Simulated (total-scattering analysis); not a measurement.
# Coordination and bond angles in disordered BeF₂

The sample is disordered BeF₂ at 1100 K, 72 atoms in a periodic box. The method: ab initio molecular dynamics, DFT, PBE, plane waves, PAW, Nose-Hoover chain, no spin, fixed volume, run in the unnamed code. The density is 1.95 g/cm³, the mean pressure 1.0 GPa. All curves are averages over 1.1 ps. Such a short run of a small cell gives bond lengths well, but not slow rearrangements or the number of rare bonds. How it was made: a classical melt of SiO2 with the elements renamed and the cell rescaled, run at 1430 K first.

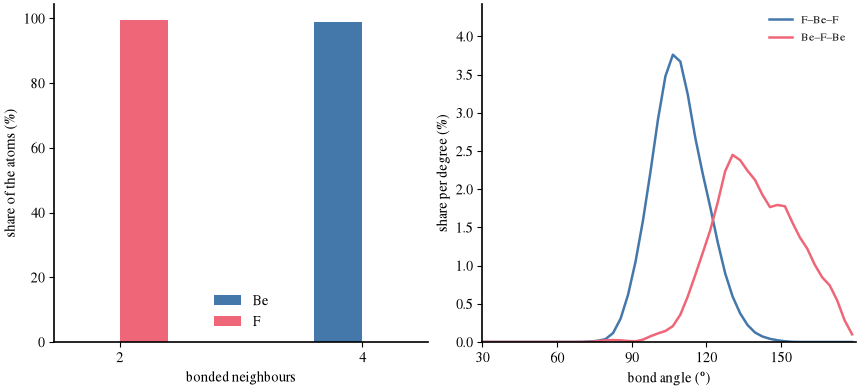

Two atoms count as bonded up to 2.24 Å for Be–F, the first minimum of their pair function; no other pairs are counted. Nearly all Be atoms have four neighbours. Nearly all F atoms have two neighbours. The F–Be–F angle is most often about 107°, near the 109.5° in a regular tetrahedron. The Be–F–Be angle is most often about 131°.

Unless a measurement is named, the values are calculated.

Cost of the run (unnamed code, dynamics of 985 steps, PBE, BeF2, 72 atoms, k-mesh 1×1×1, cutoff 420 eV): 57 min of wall time on 4 threads of Intel Xeon 6975P-C (Granite Rapids), shared host.
